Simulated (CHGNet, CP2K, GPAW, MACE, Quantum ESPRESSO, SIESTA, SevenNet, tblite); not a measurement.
## tblite on H-capped Ge nanowire along [001] with a Si core (73 atoms): settings against a plane-wave reference

Wanted: tblite inputs and outputs for H-capped Ge nanowire along [001] with a Si core (73 atoms), checked against a plane-wave reference.

Program: tblite 0.8.0. Level of theory: the method is named at each step. Results are calculated unless marked as measured.

### 1. Set-up

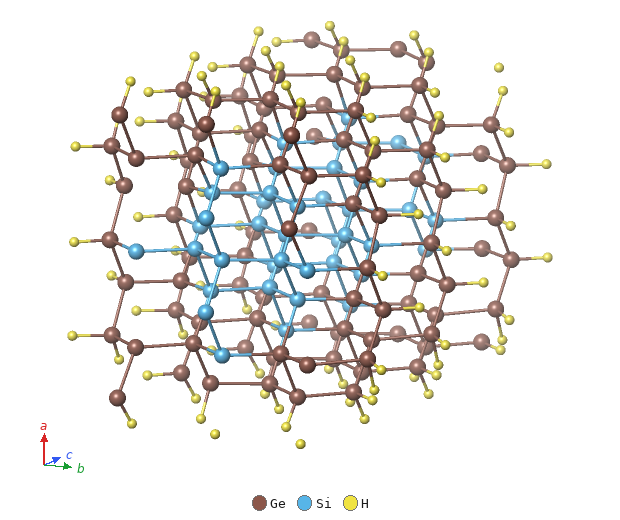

The starting structure, seen at a slant to the c axis (germanium brown, silicon blue, hydrogen yellow). 1×1×3 cells are drawn. Bonds to atoms that aren't drawn are left out. Some periodic images of atoms are drawn too.

The cell holds 73 atoms: 32 Ge, 13 Si and 28 H. Its edges and angles: a = 26.501 Å, b = 26.501 Å, c = 5.658 Å, α = 90.0°, β = 90.0°, γ = 90.0°. It derives from Ge (diamond-structure). Round section of size parameter 8.03 Å cut from diamond-structure Ge (a = 5.658 Å) along [001], 1 period, broken bonds capped with H, 12 Å of vacuum, Si core of radius 4.42 Å. Then every atom was moved at random, 0.05 Å r.m.s. a Cartesian component (hydrogen 0.6 of that). Regions: wire, 45 atoms (32 Ge and 13 Si); hydrogen, 28 atoms (28 H). Vacuum lies along a and b. The structure's axis is c.

The yardstick, on the same geometry:

```
method                                           : Kohn-Sham DFT, PBE, SSSP efficiency 1.3.0 pseudopotentials, plane waves (Quantum ESPRESSO 7.5); sssp-pbe-1.3.0-efficiency, cutoffs 60/480 Ry, Γ point
r.m.s. force component                           : 0.8437 eV/Å
longest force                                    : 3.707 eV/Å
gap (highest filled to lowest empty level) : 1.62 eV
time                                             : 56 min on 1 thread of Arm Neoverse V1, shared host
CPU time                                         : 56 min
```

### 2. GFN1-xTB

Method: GFN1-xTB tight binding, diagonalisation.

Input file run.py:

```python
import numpy as np
from ase.io import read
from tblite.ase import TBLite

atoms = read("structure.xyz")
atoms.calc = TBLite(method="GFN1-xTB", electronic_temperature=580, accuracy=1.0, max_iterations=250, mixer_damping=0.4, verbosity=1)
energy = atoms.get_potential_energy()
forces = atoms.get_forces()
print(f"energy {energy:.6f} eV")
print("forces (eV/A)")
for i, (a, f) in enumerate(zip(atoms, forces)):
    print(f"{i:4d} {a.symbol:2s} {f[0]:10.5f} {f[1]:10.5f} {f[2]:10.5f}")
print("charges (e)")
print(np.array2string(atoms.get_charges(), precision=4, suppress_small=True, max_line_width=110, threshold=100000))
```

Input file structure.xyz:

```xyz
73
Lattice="26.50091 0.00000 0.00000 0.00000 26.50091 0.00000 0.00000 0.00000 5.65800" Properties=species:S:1:pos:R:3 pbc="T T T"
Ge 9.23159 7.30869 2.86538
Ge 7.28351 9.09061 5.65591
Ge 9.17011 9.18257 1.42316
Ge 9.27505 11.16589 2.81463
Ge 7.34208 11.24646 4.16910
Ge 7.24614 13.26609 5.60493
Si 9.25942 13.31247 1.31696
Ge 9.24802 15.26558 2.81819
Ge 7.15922 15.31647 4.20474
Ge 7.28749 17.19856 5.61443
Ge 9.19688 17.19962 1.53909
Ge 9.41948 19.33400 2.84450
Ge 13.26662 7.20666 2.87409
Ge 11.21678 7.24243 4.20180
Ge 11.21227 9.11711 5.56453
Si 13.23932 9.21808 1.41931
Si 13.29392 11.24010 2.82702
Si 11.25388 11.25202 4.18613
Si 11.31112 13.20832 0.06111
Si 13.29100 13.27272 1.36618
Si 13.21468 15.28652 2.84761
Si 11.25361 15.23590 4.36588
Ge 11.26209 17.24017 5.58728
Si 13.23959 17.28230 1.38021
Ge 13.26901 19.28551 2.92915
Ge 11.24619 19.31227 4.25238
Ge 17.24414 7.27662 2.90866
Ge 15.31938 7.20109 4.16282
Ge 15.23246 9.34051 5.60657
Ge 17.19088 9.21702 1.41931
Ge 17.28707 11.29469 2.76093
Si 15.40445 11.27084 4.27021
Si 15.32866 13.27113 5.64685
Si 17.17365 13.23349 1.34383
Ge 17.27886 15.26240 2.76835
Si 15.21523 15.27327 4.29414
Ge 15.26505 17.15616 0.01307
Ge 17.22480 17.26322 1.54407
Ge 17.24255 19.18268 2.73751
Ge 15.23246 19.15433 4.21883
Ge 19.29372 9.18283 0.02308
Ge 19.31890 11.29469 4.31445
Ge 19.30565 13.26132 0.00730
Ge 19.19222 15.28095 4.33771
Ge 19.21024 17.22586 0.09568
H 8.01812 7.17671 3.74746
H 9.25253 5.95528 1.90516
H 6.04936 9.29758 0.88163
H 7.23369 7.96723 4.76155
H 5.98099 11.22287 3.36408
H 6.00060 13.22819 0.84949
H 6.04989 15.26479 3.29731
H 7.21726 18.49949 4.84738
H 5.97225 17.22745 0.88253
H 7.93305 19.18984 3.70045
H 9.23053 20.44625 1.96632
[... 13 atom lines left out ...]
H 20.53741 13.24515 0.85492
H 20.52628 15.23034 3.36142
H 20.46851 17.25342 0.84378
H 19.21952 18.48306 4.73631
```

On the command line:

```
$ OMP_NUM_THREADS=1 python run.py > output.txt
```

Log:

```text
------------------------------------------------------------
  cycle        total energy    energy error   density error
------------------------------------------------------------
      1     -89.90966091894  -9.0201428E+01   3.7473088E-01
      2     -86.48798023808   3.4216807E+00   3.5338627E-01
      3     -76.01685488687   1.0471125E+01   3.6926038E-01
      4     -77.03861378325  -1.0217589E+00   3.1798485E-01
      5     -76.97893253901   5.9681244E-02   2.9165769E-01
      6      128.2421424722   2.0522108E+02   7.5243076E-01
      7     -91.82609374213  -2.2006824E+02   1.3857555E-01
      8     -92.31161256429  -4.8551882E-01   1.0011896E-01
      9     -92.86675336777  -5.5514080E-01   6.6897665E-02
     10     -92.89674225199  -2.9988884E-02   5.9547365E-02
     11     -92.90411037591  -7.3681239E-03   5.4569216E-02
     12     -92.91619056589  -1.2080190E-02   3.5843606E-02
     13     -92.93939910422  -2.3208538E-02   1.7384564E-02
     14     -92.93084075343   8.5583508E-03   1.2361468E-02
     15     -92.94212282134  -1.1282068E-02   7.6094263E-03
     16     -92.94628184657  -4.1590252E-03   7.4242002E-03
     17     -92.94895283224  -2.6709857E-03   3.9925911E-03
     18     -92.94926287730  -3.1004506E-04   2.8883181E-03
     19     -92.94939875508  -1.3587778E-04   2.1326662E-03
     20     -92.94955354097  -1.5478589E-04   1.8376005E-03
     21     -92.94986650424  -3.1296327E-04   1.3614798E-03
     22     -92.94996574119  -9.9236956E-05   1.2562240E-03
     23     -92.95007018756  -1.0444636E-04   1.1132894E-03
     24     -92.95022681260  -1.5662504E-04   8.5531854E-04
     25     -92.95038556517  -1.5875257E-04   4.7344654E-04
     26     -92.95043431742  -4.8752243E-05   2.8250413E-04
     27     -92.95044825320  -1.3935782E-05   1.8302635E-04
     28     -92.95045661872  -8.3655265E-06   8.6553968E-05
     29     -92.95045796986  -1.3511400E-06   3.8825435E-05
     30     -92.95045802028  -5.0418407E-08   2.2971668E-05
     31     -92.95045803147  -1.1188661E-08   9.9099056E-06
------------------------------------------------------------
energy -2529.310795 eV
forces (eV/A)
   0 Ge    0.42461   -1.43522   -0.65655
   1 Ge   -0.34385    2.53902    0.28754
   2 Ge    0.64671    0.09226   -0.44856
   3 Ge    0.30058    1.09423   -0.89035
   4 Ge   -0.94638   -0.60263    1.12988
   5 Ge    0.19714    0.07278   -0.53814
   6 Si    0.15111   -0.54841    0.49027
   7 Ge    0.12920   -1.23577    1.11564
   8 Ge    1.68226   -0.72345    0.82021
   9 Ge   -0.60385    0.17133    1.20569
  10 Ge    0.44696    1.48783   -1.21694
  11 Ge   -1.99867   -1.92951    0.76564
  12 Ge   -0.03803    0.68089   -0.00270
  13 Ge    0.19136   -0.94453   -0.55591
  14 Ge    0.28916    1.62910    1.04844
  15 Si   -0.17707    0.20575    0.03150
  16 Si    0.19663    0.21130   -0.07424
  17 Si    0.48693   -0.04686    0.53925
  18 Si   -0.30672   -0.00905   -0.55986
  19 Si    0.36524   -0.11733    0.69470
  20 Si   -0.01138   -0.18734   -0.14116
  21 Si    0.14501   -0.77517   -1.06401
  22 Ge   -0.29569    0.58535    0.91771
  23 Si   -0.04688   -0.12926    0.62329
[...]
65 H     0.00634   -0.68166   -0.25618
  66 H    -0.10654   -0.21365   -0.06699
  67 H     0.67180   -0.12157    0.41574
  68 H    -0.19719    0.01993    0.20432
  69 H     0.34629    0.04076    0.28062
  70 H    -0.65305    0.08560    0.46252
  71 H     0.77036    0.09063    0.46055
  72 H     0.51408   -1.00033    1.34292
charges (e)
[ 0.1043  0.0723 -0.0056 -0.1304  0.0581  0.0224  0.1187 -0.1562  0.0565  0.0978  0.0083  0.0953  0.0185
  0.0723 -0.1559  0.1208 -0.0143  0.0916 -0.0024  0.0062 -0.0157  0.0866 -0.1706  0.1129  0.0312  0.0838
  0.0794  0.0558 -0.1327 -0.0068 -0.1506  0.0845 -0.012   0.1174 -0.1326  0.0751 -0.1295 -0.0075  0.0885
  0.069   0.0834  0.0712  0.0116  0.0785  0.077  -0.0185 -0.0585 -0.04   -0.0027 -0.0401 -0.0325 -0.0225
 -0.0137 -0.0562 -0.0478 -0.0232 -0.0334 -0.039  -0.0467 -0.0351 -0.0437 -0.0159 -0.0311 -0.0291 -0.0189
 -0.0501 -0.0327 -0.0146 -0.045  -0.0244 -0.0559 -0.0272 -0.0277]
```

Banners, paths, timers and routine set-up lines are dropped from the logs unmarked, and long logs keep their key lines alone; longer cuts are marked.

Compared with the plane-wave run:

```yaml
r_m_s_force_component: 0.7143 eV/Å
r_m_s_difference_of_force_components: 297.7 meV/Å
longest_difference_of_force_vectors: 1192 meV/Å
force_difference_over_r_m_s_force: 35.29 %
slope_of_forces_against_the_reference_s: 0.7961
correlation_of_force_components: 0.9404
```

Length of the force difference by element (eV/Å):

| element | atoms | mean | most |
| --- | --- | --- | --- |
| Ge | 32 | 0.44 | 0.83 |
| H | 28 | 0.55 | 1.2 |
| Si | 13 | 0.16 | 0.27 |

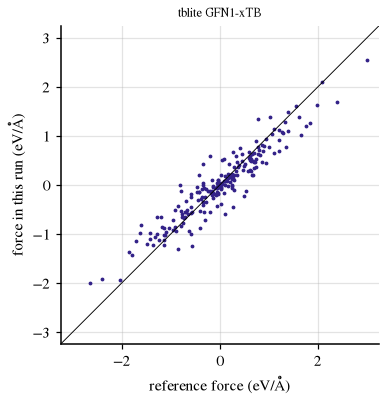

Force components against those of the reference; the line marks equality.

A closer look about Ge23, whose charge lies farthest from its element's mean: 9 atoms, nearest first, numbered in the order of the input, with positions taken from that point.

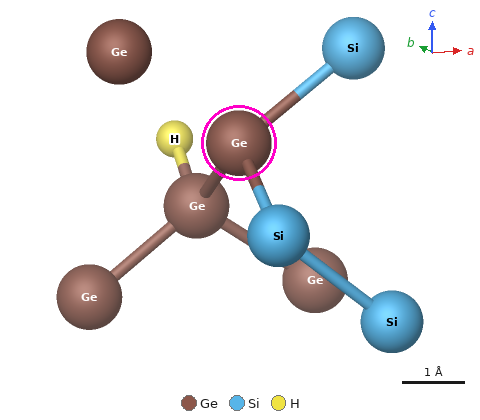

The atoms of the table, within 3.9 Å (arrows a, b, c point along x, y, z); some may hide others; the central atom is ringed.

| atom | x | y | z | distance (Å) | Mulliken charge (e) | Fx | Fy | Fz (eV/Å) |
| --- | --- | --- | --- | --- | --- | --- | --- | --- |
| Ge23 | 0.00 | 0.00 | 0.00 | 0.00 | -0.17 | -0.30 | 0.59 | 0.92 |
| Si22 | -0.01 | -2.00 | -1.22 | 2.35 | 0.09 | 0.15 | -0.78 | -1.06 |
| Si24 | 1.98 | 0.04 | 1.45 | 2.45 | 0.11 | -0.05 | -0.13 | 0.62 |
| Ge26 | -0.02 | 2.07 | -1.33 | 2.46 | 0.08 | 0.79 | -0.18 | 0.51 |
| Ge11 | -2.07 | -0.04 | 1.61 | 2.62 | 0.01 | 0.45 | 1.49 | -1.22 |
| H60 | 0.03 | 3.30 | -0.42 | 3.33 | -0.04 | -0.06 | -0.03 | 0.12 |
| Si21 | 1.95 | -1.95 | -2.74 | 3.89 | -0.02 | -0.01 | -0.19 | -0.14 |
| Ge25 | 2.01 | 2.05 | -2.66 | 3.91 | 0.03 | -0.57 | -0.14 | -1.14 |
| Ge12 | -1.84 | 2.09 | -2.74 | 3.91 | 0.10 | -2.00 | -1.93 | 0.77 |

Atoms are counted from 1 here, from 0 in the log.

Forces lie 35 % from the reference's.

### 3. What came out

```
force difference from the reference : tblite GFN1-xTB, 35 %
```

Tight binding differs by 35 % (tblite GFN1-xTB); it is another model, with fitted parameters of its own, and the xTB methods hold dispersion. Periodic xTB results under one method name differ between programs and library versions. The cell is under 6 Å thick along one periodic direction, so every atom has periodic images of itself close by, which move with it and show among its neighbours and in g(r). The electronic-structure runs sample only Γ, in a cell whose periodic width is 6 Å.

[Also dropped from logs without a mark: logging warnings of Python, and SIESTA's first energy breakdown and zero terms.]

[Logs are printed without paths, hosts, clocks, repeated set-up lines and the standing remarks that a program may print on its own settings, such as how far it seeks lower states.]

[Hosts, paths, dates, database ids (printed as entryN), source tags and the programs' standing remarks are cut or masked in the printed files.]
